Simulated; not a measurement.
**Single-point calculation, with input and output: PaO$_{3}$**

PaO$_{3}$ (4 atoms in the cell), computed with DFT, PBEsol, plane waves, PAW, no spin polarisation.

The structure was built on a prototype by a generator; it need not be a known phase. Figures and captions count atoms from 1; the log counts them from 0 in places.

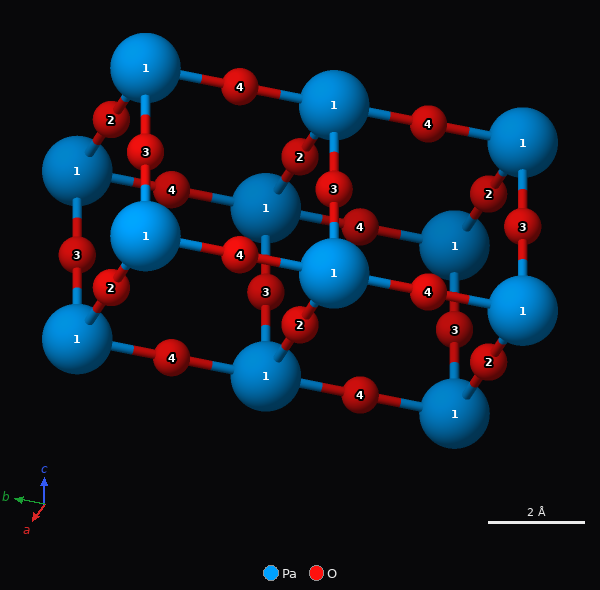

Figure 1. The input geometry (ball-and-stick view of the cell of the calculation, repeated 1 × 2 × 1, seen at an oblique angle; atoms are numbered from 1 in the order of the input). Near neighbours in the crystal (not all of them lie inside the picture): Pa has 6 O at 2.10 Å; O has 2 Pa at 2.10 Å.

## Summary

```csv
quantity,value
outcome,converged
space group (tolerance 0.01 Å),Pm-3m (221)
electrons treated,31
free energy,−15152.9823 eV
Fermi energy,4.307 eV
pressure,−0.06 GPa
largest force (length of the vector),under 0.001 eV/Å
hardware,"4 threads of Arm Neoverse V1, 24 GiB of memory available, shared host"
wall time,17 s (CPU time 66 s)
peak memory,0.75 GiB
```

## Remarks

Settings chosen away from the usual ones: scf.lower_state_search = "light", accuracy = "low", crystal.symmetry = {"detect": false}. These settings are looser than, or depart from, a standard set-up, so the numbers are not reference values for this system. The input asks for low accuracy. Spin–orbit coupling is left out, which matters for Pa. The cell holds an odd number of electrons but the run has no spin polarisation, so it comes out as a metal.

## Input file
```yaml
crystal:
  lattice:
    - [4.2089921213, 0.0, 0.0]
    - [0.0, 4.2089921213, 0.0]
    - [0.0, 0.0, 4.2089921213]
  atoms:
    - { symbol: Pa, position: [0.0, 0.0, 0.0] }
    - { symbol: O, position: [0.5, 0.0, 0.0] }
    - { symbol: O, position: [0.0, 0.0, 0.5] }
    - { symbol: O, position: [0.0, 0.5, 0.0] }
  symmetry: { detect: false }
basis:
  ecutwfc: 420
  ecutrho_ratio: 4
kpoints:
  mp_grid: { grid: [8, 8, 8] }
hamiltonian:
  xc: pbesol
scf:
  occupations: { method: gaussian, width: 0.05 }
  lower_state_search: light
output:
  forces: true
  stress: true
  write_density: true
  write_potential: true
  elf: true
  volumetric_format: npy
accuracy: low
```

Command:
```bash
dft run input.yaml --threads 4 --pin off --max-ram 4096MiB --backend cpu --events-out ev --progress --plain --runs-dir out
```

## What the program printed
```
band count auto-derived: 25 (N_el = 31.0; filled up to band 16; 20 by the electrons, moments and atoms)
Engine: dft, aarch64-unknown-linux-gnu
Pseudopotentials: kind: paw
Pseudopotential: Pa, paw, valence charge 13, recommended cutoff 420 eV (normal), Pa.paw
Pseudopotential: O, paw, valence charge 6, recommended cutoff 420 eV (normal), O.paw
Functional definition: PBEsol
  exchange = pbesol_x
  correlation = pbesol_c
Crystal: 4 atoms, lattice volume = 74.565 Å³
Basis set: ecut = 420 eV, 1419 PW (Γ), exchange–correlation on 60×60×60 points (8 copies of the dense FFT grid, shifted against one another)
Bands: 25, of which v1, the nominal top of the filled ones, is band 16 counted from 1 (15 counted from 0)
Symmetry: 1 space group operations
k-points: 260 of 512 (time reversal used)
Non-local potential: Pa, projectors of the file, l = 0: 3, l = 1: 2, l = 2: 2, l = 3: 3
Non-local potential: O, projectors of the file, l = 0: 2, l = 1: 2, l = 2: 1
PAW form: soft (Blöchl's): semilocal exchange-correlation on the pseudo side does not see the compensation charge
PAW frozen core: Pa, regenerated for the run's functional, and the local potential with it (the file was generated under x = pbe(κ = 0.804, μ = 0.2195149727645171), c = pbe(β = 0.06672455060314922))
PAW frozen core: O, regenerated for the run's functional, and the local potential with it (the file was generated under x = pbe(κ = 0.804, μ = 0.2195149727645171), c = pbe(β = 0.06672455060314922))
PAW one-centre angular grid: Pa, 590 points (default); XC on 64 Gauss nodes
PAW one-centre angular grid: O, 110 points (default); XC on 64 Gauss nodes
Initial density: superposition of atomic densities (neutral atoms: chi_scale 0, normalization atom), corrected by the library's trained network
Initial wavefunctions: pseudopotential atomic-orbital guess
Functional: x = pbesol(κ = 0.804, μ = 0.12345679012345678), c = pbesol(β = 0.046)
SCF iter   1: F=—  HF=-15152.981406 eV  |F-HF|=—  |Δ(HF+E_count)|=         —  Δρ=9.59e-3  dr2=6.06e-2  ethr=1.77e-3  ⟨swp⟩=6.0  Hψ=31304  notcnv=0  defer=3
preconditioner: auto → LDOS  [metal: Δε(μ)=0.003 eV  Ē_g=12.848 eV  σ=0.050 eV  W_gap=0.03  n_scr=18 (ndim 8)  ℏωp=23.2 eV  f_vac=0.216  D(μ)=2.97/eV (n_scr^D=26)  β→1.0]
SCF iter   2: F=—  HF=-15152.982353 eV  |F-HF|=—  |Δ(HF+E_count)|=   9.46e-4  Δρ=3.48e-3  dr2=3.18e-3  ethr=1.96e-4  ⟨swp⟩=2.2  Hψ=12959  notcnv=0  defer=628
SCF iter   3: F=—  HF=-15152.982415 eV  |F-HF|=—  |Δ(HF+E_count)|=   6.24e-5  Δρ=1.02e-3  dr2=6.44e-4  ethr=1.03e-5  ⟨swp⟩=2.0  Hψ=11475  notcnv=0  defer=628
SCF iter   4: F=—  HF=-15152.982309 eV  |F-HF|=—  |Δ(HF+E_count)|=   1.07e-4  Δρ=3.31e-4  dr2=6.40e-5  ethr=2.08e-6  ⟨swp⟩=2.5  Hψ=8104  notcnv=0  defer=628
SCF iter   5: F=—  HF=-15152.982291 eV  |F-HF|=—  |Δ(HF+E_count)|=   1.79e-5  Δρ=5.33e-5  dr2=1.73e-6  ethr=2.07e-7  ⟨swp⟩=2.5  Hψ=9046  notcnv=0  defer=628
SCF iter   6: F=-15152.982290 eV  HF=-15152.982290 eV  |F-HF|=6.63e-9  |Δ(HF+E_count)|=   2.57e-7  Δρ=4.52e-6  dr2=1.04e-8  ethr=3.23e-10  ⟨swp⟩=12.7  Hψ=47102  notcnv=0
SCF 1 converged in 6 iterations: F = -15152.982290 eV  dr2 = 1.04e-8
  greatest PAW one-centre occupation: 0.988 electrons in one spin orbital (limit 2), on the Pa atom at site 0 (counted from 0), in its partial waves of l = 0
```

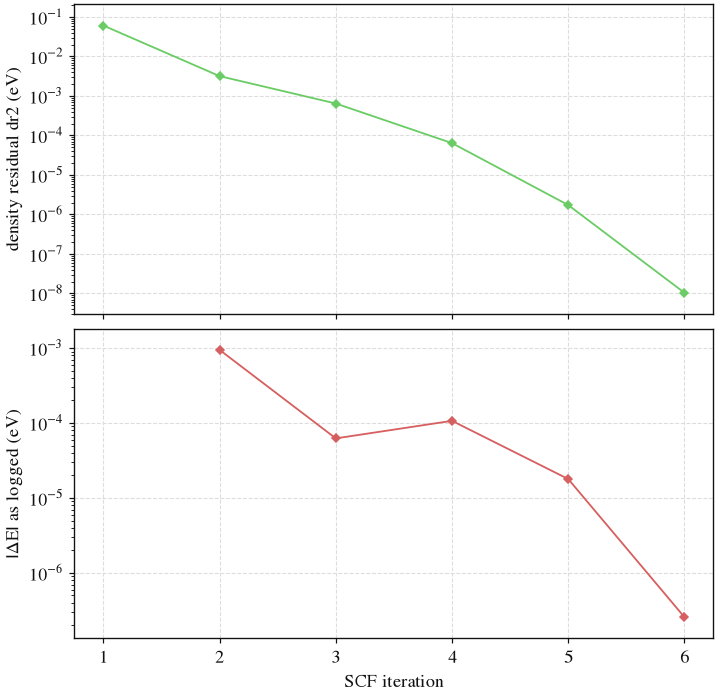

Figure 2. Convergence of the self-consistent field: density residual dr2 and size of the energy change against the SCF iteration. The residual falls at every step.

```
SCF converged after 6 iterations
Free energy (F): -15152.982290 eV
Harris-Foulkes:  -15152.982290 eV  (|F-HF|=6.63e-9)
Internal energy: -15152.978742 eV  (E = F + TS)
E sigma→0 (E₀):  -15152.980516 eV
Entropy (-TS):   -0.003549 eV (-0.887 meV/atom)
Fermi energy:    4.307405 eV
--- Per-component energies (eV) ---
  E_band       = -165.546242
  E_kinetic    = 774.223754
  E_local      = -2264.479241  (includes V_loc(G=0)·N_el)
  E_nonlocal   = 331.383831
  E_hartree    = 829.267654
  E_xc         = -453.276237
  E_vxc        = -459.597801  (∫ρ·V_xc dr)
  E_paw        = -12733.937801  (= ΣΔE_a)
  E_vpaw       = -205.621179  (= ΣTr[D̂ρ^β])
  E_aug_tail   = 0.007221  (compensation charges beyond the density's cutoff)
  E_ewald      = -1636.431549
  E_core_change = 0.263626  (= ΣΔE_core)
  E_smearing   = -0.003549  (= −TS)
  E_closure    = 0.000000  (closes the sum)
  Σ components = -15152.982290   (vs F -15152.982290, Δ=0.00e0)
--- Forces (eV/Å), atoms counted from 1 ---
  atom   1  Pa     0.00000064    -0.00000133     0.00000050
  atom   2  O     -0.00000045    -0.00000007     0.00000002
  atom   3  O      0.00000003    -0.00000006    -0.00000036
  atom   4  O      0.00000003     0.00000096     0.00000002
  max |Σ_I F_I| component: 5.02e-7 eV/Å
--- Stress (GPa, compression-positive) ---
       -0.057295      -0.000000      -0.000000
       -0.000000      -0.057299      -0.000000
       -0.000000      -0.000000      -0.057291
  P = ⅓ Tr σ = -0.0573 GPa (-0.573 kbar)
--- Band table (eV; the first three rows and the last of 260) ---
  k-point 0: bands = ["-34.9599", "-12.2792", "-12.2792", "-12.2792", "-12.1971", "-12.1971", "-11.7244", "2.3821", "2.3821", "2.3821", "2.9137", "2.9137", "2.9137", "5.0254", "5.0254", "5.0254", "8.3054", "9.4513", "9.4513", "9.4513", "10.3836", "10.5869", "10.5869", "10.5869", "11.2703"]
  k-point 1: bands = ["-34.9570", "-13.4592", "-12.2729", "-12.2729", "-12.1957", "-11.8977", "-10.5829", "2.2703", "2.3905", "2.3905", "2.8854", "2.8854", "2.8875", "4.6615", "4.9321", "4.9321", "8.2970", "9.2395", "9.2395", "9.4498", "10.5784", "10.6097", "10.8099", "10.8862", "10.8862"]
  k-point 2: bands = ["-34.9498", "-14.4097", "-12.2576", "-12.2576", "-12.1923", "-11.8857", "-8.9222", "1.8761", "2.4172", "2.4172", "2.8030", "2.8030", "2.8259", "3.7645", "4.7317", "4.7317", "8.2770", "8.9812", "8.9812", "9.4464", "10.0481", "10.6648", "11.0632", "11.0632", "11.1940"]
  k-point 259: bands = ["-34.8988", "-15.1462", "-15.1462", "-15.1462", "-6.6132", "-6.6132", "-6.6132", "-0.0575", "-0.0575", "1.0986", "1.0986", "1.0986", "1.8358", "4.2861", "4.2861", "4.2861", "8.0102", "8.1433", "8.1433", "8.1433", "8.6034", "8.6034", "8.6034", "13.9105", "14.8707"]
```

## File rho_z.tsv
```
# z_ang	rho[e/angstrom^3]
# format = dft-planar-average/11
# lattice	4.208992121	0.000000000	0.000000000
# lattice	0.000000000	4.208992121	0.000000000
# lattice	0.000000000	0.000000000	4.208992121
# sites	4
# site	91	0.000000000	0.000000000	0.000000000
# site	8	2.104496061	0.000000000	0.000000000
# site	8	0.000000000	0.000000000	2.104496061
# site	8	0.000000000	2.104496061	0.000000000
0.000000	1.155333e0
0.140300	1.099022e0
0.280599	9.428518e-1
0.420899	7.322240e-1
0.561199	5.285795e-1
0.701499	3.655967e-1
0.841798	2.452161e-1
0.982098	1.650951e-1
1.122398	1.209035e-1
1.262698	1.062245e-1
1.402997	1.171728e-1
1.543297	1.542092e-1
1.683597	2.191148e-1
1.823897	2.992265e-1
1.964196	3.665848e-1
2.104496	3.929827e-1
2.244796	3.665848e-1
2.385096	2.992265e-1
2.525395	2.191148e-1
2.665695	1.542092e-1
2.805995	1.171728e-1
2.946294	1.062245e-1
3.086594	1.209035e-1
3.226894	1.650951e-1
3.367194	2.452161e-1
3.507493	3.655967e-1
3.647793	5.285795e-1
3.788093	7.322240e-1
3.928393	9.428518e-1
4.068692	1.099022e0
```

## File v_z.tsv
```
# z_ang	v_es[eV]	v_tot[eV]
# format = dft-planar-average/11
# xc	pbesol
# density_cutoff_ev	1680
# datasets	Pa=:simpson_from_first_knot:soft:shift=-1210173	O=:simpson_from_first_knot:soft:shift=-234619
# lattice	4.208992121	0.000000000	0.000000000
# lattice	0.000000000	4.208992121	0.000000000
# lattice	0.000000000	0.000000000	4.208992121
# sites	4
# site	91	0.000000000	0.000000000	0.000000000
# site	8	2.104496061	0.000000000	0.000000000
# site	8	0.000000000	0.000000000	2.104496061
# site	8	0.000000000	2.104496061	0.000000000
0.000000	-9.575051e0	-2.378085e1
0.140300	-8.857547e0	-2.287423e1
0.280599	-6.849219e0	-2.030638e1
0.420899	-3.988932e0	-1.653183e1
0.561199	-5.893551e-1	-1.194315e1
0.701499	2.607314e0	-7.420136e0
0.841798	4.902144e0	-3.846269e0
0.982098	6.777074e0	-8.500908e-1
1.122398	8.242209e0	1.416252e0
1.262698	9.216828e0	2.907319e0
1.402997	9.718000e0	3.679740e0
1.543297	9.524250e0	3.489702e0
1.683597	8.968844e0	2.847524e0
1.823897	8.401550e0	2.169550e0
1.964196	7.945576e0	1.550334e0
2.104496	7.776855e0	1.271250e0
2.244796	7.945576e0	1.550334e0
2.385096	8.401550e0	2.169550e0
2.525395	8.968844e0	2.847524e0
2.665695	9.524250e0	3.489702e0
2.805995	9.718000e0	3.679740e0
2.946294	9.216828e0	2.907319e0
3.086594	8.242210e0	1.416252e0
3.226894	6.777074e0	-8.500906e-1
3.367194	4.902145e0	-3.846268e0
3.507493	2.607314e0	-7.420136e0
3.647793	-5.893549e-1	-1.194315e1
3.788093	-3.988932e0	-1.653183e1
3.928393	-6.849219e0	-2.030638e1
4.068692	-8.857547e0	-2.287423e1
```
